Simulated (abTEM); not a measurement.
# Se seen along [001] in a scanning transmission electron microscope

Se in the trigonal space group P3₁21, a = 4.460 Å and c = 5.064 Å. Multislice simulation (abTEM) with 300 keV electrons focused to a probe of 18 mrad half-angle, through 30 Å of crystal along [001], averaged over 2 snapshots of vibrating atoms. The potential is that of free atoms plus the change by bonding from a density by PBE in GPAW (a 450 eV cutoff and 5 × 5 × 4 k-points). The annular bright-field detector collects from 9 to 18 mrad. Columns that are equal by symmetry are averaged. Symbols in the lower left quarter mark the atom columns.

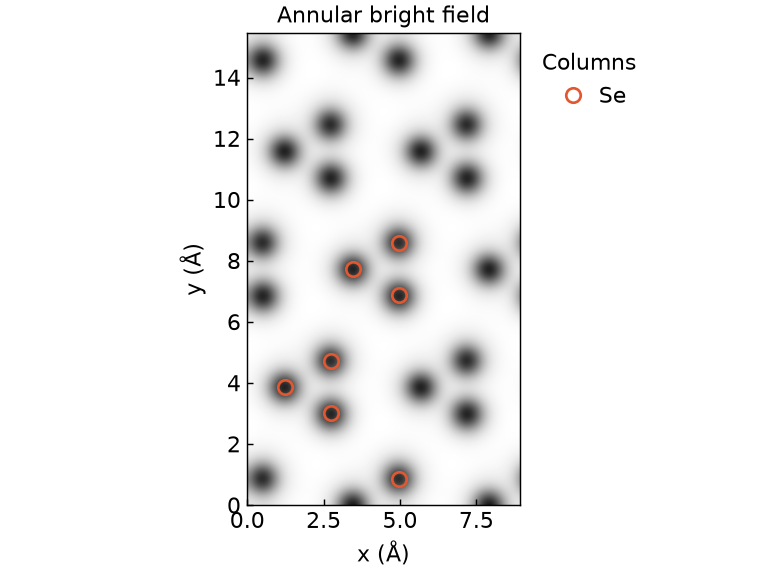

In the annular bright field atoms are dark: the Se column lies about 28 % under the open gap.

Run time: 51 s on 1 thread of Arm Neoverse V2, shared host (abTEM, STEM image, Se).
